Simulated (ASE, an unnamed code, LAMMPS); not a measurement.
# 1/2<110> screw dislocation dipole in Si (shuffle set) (120 atoms): cost and accuracy of settings, part 3 of 3

One fixed geometry of 1/2<110> screw dislocation dipole in Si (shuffle set) (120 atoms) is solved on a ladder of settings. A setting counts as converged where the r.m.s. difference of forces stays under 1 % of the r.m.s. force.

unnamed code; Kohn-Sham DFT, PBE, PAW (set soft_2), plane waves.

The cell: 120 Si. The cell is under 6 Å thick along one periodic direction. The host structure and its lattice constant were typed by rule, without a check against the phase diagram.

So far. Step 7 (Γ point alone): Forces differ from the reference by 170 meV/Å r.m.s., 180 % of their size, far over a tolerance of 1 %; the energy by +1377 meV/atom and the pressure by +8.2 GPa. The setting is coarser than the default on purpose. Step 8 (Cutoff 200 eV): Forces differ from the reference by 24 meV/Å r.m.s., 25 % of their size, far over a tolerance of 1 %; the energy by +145 meV/atom and the pressure by +1.8 GPa. The setting is coarser than the default on purpose.

## Step 10: What the reference run shows (continued)

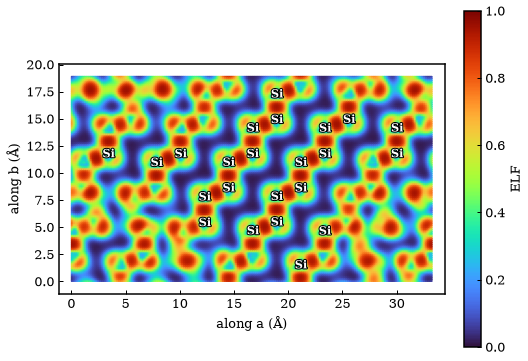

ELF in the ab plane at fractional z = 0.161, with atoms of Si within 0.2 Å of it. It is the smooth field of the valence electrons, not physical close to the nuclei. The map starts off the cell's origin, so that atoms lie inside it.

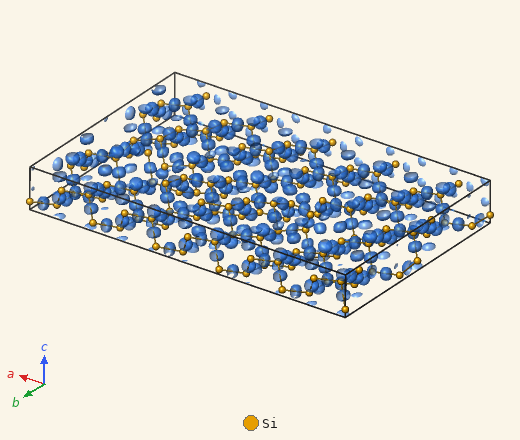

Surface of ELF = 0.85.

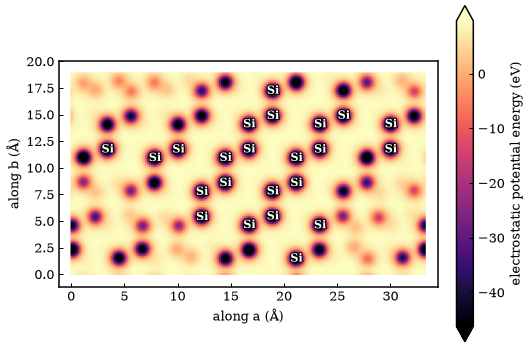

Electrostatic potential energy in the ab plane at fractional z = 0.161, with atoms of Si within 0.2 Å of it. With pseudopotentials it is smooth inside the atoms' cores, unlike the true potential. The map starts off the cell's origin, so that atoms lie inside it.

Löwdin charges run from -0.00 to +0.06 e, about a mean that is the spilled charge alone. Within 0.4 eV of the Fermi level the largest share is Si p (88 % of the projected weight).

## Step 11: Local order

Bonds and neighbours are counted at the geometry of the runs.

Density 2.33 g/cm³, 20.02 Å³ an atom.

Pair distribution function in bins of 0.2 Å:

```
r (Å)  total
 2.30   5.35
 2.50   0.27
 2.70   0.00
 2.90   0.07
 3.10   0.05
 3.30   0.00
 3.50   0.17
 3.70   1.45
 3.90   4.40
 4.10   0.51
 4.30   0.97
 4.50   2.46
 4.70   0.98
 4.90   0.18
 5.10   0.22
 5.30   0.40
 5.50   0.78
 5.70   0.56
 5.90   1.86
 6.10   0.53
 6.30   0.45
 6.50   1.14
 6.70   2.31
 6.90   1.06
 7.10   1.29
 7.30   0.63
 7.50   0.57
 7.70   1.24
```

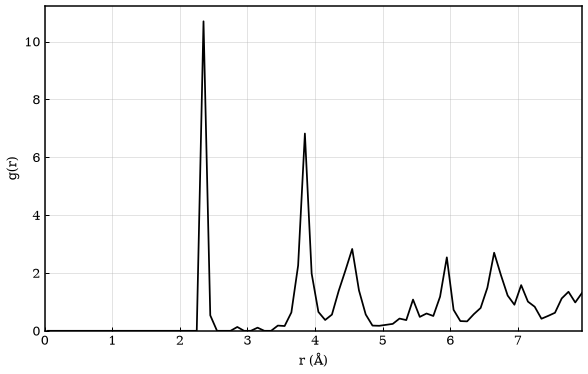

Pair distribution functions.

Bonds by pair of elements; cutoffs follow the first minimum of g(r), held within bounds set by covalent radii, and pairs that aren't listed don't count as bonded:

```csv
pair A-B,cutoff (Å),bonds,mean length (Å),spread (Å),shortest (Å),B about A,A about B
Si-Si,2.68,238,2.36,0.025,2.30,3.97,3.97
```

How many atoms have how many bonded neighbours:

```
element  mean  3    4
     Si  3.97  4  116
```

Bond angles (no mean is given where the spread exceeds 20°):

| angle | count | mean (°) | spread (°) |
| --- | --- | --- | --- |
| Si-Si-Si | 708 | 109 | 4.4 |

Bond length by coordination (bonds to H left out):

| element | coordination | atoms | mean bond length (Å) |
| --- | --- | --- | --- |
| Si | 3 | 4 | 2.41 |
| Si | 4 | 116 | 2.36 |

Rings of the network by King's shortest-path rule, up to 12 atoms, one path for each pair of neighbours; H, halogens, alkali and alkaline-earth atoms are left out, and the last column divides by all other atoms, bonded or not:

| ring size (atoms) | rings | per network atom |
| --- | --- | --- |
| 6 | 228 | 1.9 |
| 8 | 4 | 0.033 |

With the cutoffs above, 97 % of Si atoms have 4 bonded neighbours. The Si-Si-Si angle averages 109° with a spread of 4°. Bonds at Si atoms with 3 neighbours average 2.41 Å, against 2.36 Å at those with 4. Rings of 6 atoms are the most common (98 % of those counted); sizes run from 6 to 8.

The surroundings of Si27, which has 3 bonded neighbours where the commonest count for Si is 4, nearest first, numbered as they follow in the input and with coordinates relative to it.

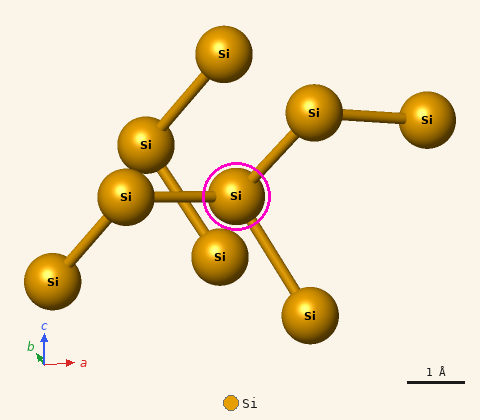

The atoms of the table, within 3.6 Å (arrows a, b, c point along x, y, z); some may hide others; the central atom is ringed.

| atom | x | y | z | distance (Å) | bonds | Löwdin charge (e) | Fx | Fy | Fz (eV/Å) |
| --- | --- | --- | --- | --- | --- | --- | --- | --- | --- |
| Si27 | 0.00 | 0.00 | 0.00 | 0.00 | 3 | 0.00 | 0.589 | 0.046 | -0.054 |
| Si26 | -2.16 | -0.93 | 0.33 | 2.38 | 4 | 0.06 | 0.139 | -0.025 | -0.010 |
| Si16 | 1.21 | -1.06 | 1.75 | 2.38 | 4 | 0.06 | -0.423 | -0.107 | -0.047 |
| Si16 | 1.21 | -0.67 | -2.07 | 2.49 | 4 | 0.06 | -0.423 | -0.107 | -0.047 |
| Si28 | 0.12 | 1.84 | 2.12 | 2.81 | 3 | 0.00 | -0.590 | -0.045 | 0.028 |
| Si28 | 0.12 | 2.23 | -1.70 | 2.81 | 3 | 0.00 | -0.590 | -0.045 | 0.028 |
| Si41 | -1.09 | 2.92 | 0.23 | 3.12 | 4 | 0.06 | 0.422 | 0.109 | -0.040 |
| Si39 | -3.30 | 0.04 | -1.41 | 3.59 | 4 | 0.03 | 0.109 | 0.034 | 0.113 |
| Si17 | 3.39 | -0.25 | 1.30 | 3.64 | 4 | 0.03 | -0.072 | 0.017 | -0.032 |

The column of bonds counts only the pairs Si-Si within 2.68 Å; other neighbours, such as metal atoms beside each other in a compound, aren't counted, and periodic images can show an atom twice.

## Step 12: Outcome

| Property | Result |
| --- | --- |
| free energy per atom | -635.7234 eV/atom |
| density | 2.329 g/cm³ |
| pressure | 1.188 GPa |
| r.m.s. force component | 0.09463 eV/Å |
| wall time of the 6 DFT runs | 25 min |

In words: No finished run tests a higher cutoff or a denser k-mesh on its own, so convergence there is open, and in a cell without a clear gap sampling can be the largest error. Of the numerical variants, cutoff 350 eV (0.50 %) stays within 1 % of the reference; cutoff 200 eV (25 %) and Γ point alone (180 %) lie over 1 %. Among the changes of functional, dispersion, potentials or spin set against this reference, functional r2SCAN (500 eV) moves the forces most, by 33 meV/Å r.m.s. (35 %).

6 levels are partly filled, by over 2 % (on the run's k-points): no clear gap opens at this level. Levels of broken or missing bonds inside a gap of the host would look the same. With the cutoffs above, 97 % of Si atoms have 4 bonded neighbours.

Wall times in the study that this comes from, which may hold more runs than are used here (Si, 120 atoms), on shared hosts:

| program | run | level | k-mesh | cutoff | hardware | wall time |
| --- | --- | --- | --- | --- | --- | --- |
| unnamed code | SCF and DOS | PBE | 1×1×4 | 420 eV | 4 threads of Arm Neoverse V1 | 3.3 min |
| unnamed code | SCF and DOS | PBE | 1×1×4 | 489.8 eV | 4 threads of Arm Neoverse V1 | 5.5 min |
| unnamed code | SCF and DOS | r2SCAN | 1×1×4 | 500 eV | 4 threads of Arm Neoverse V1 | 12 min |
| unnamed code | SCF and DOS | PBE | 1×1×4 | 350 eV | 4 threads of Arm Neoverse V1 | 2.4 min |
| unnamed code | SCF and DOS (altered settings) | PBE | 1×1×1 | 420 eV | 4 threads of Arm Neoverse V1 | 43 s |
| unnamed code | SCF and DOS (altered settings) | PBE | 1×1×4 | 200 eV | 4 threads of Arm Neoverse V1 | 68 s |

[Logs are printed without paths, hosts, clocks, repeated set-up lines and the standing remarks that a program may print on its own settings, such as how far it seeks lower states.]

[Hosts, paths, dates, database ids (printed as entryN), source tags and the programs' standing remarks are cut or masked in the printed files.]
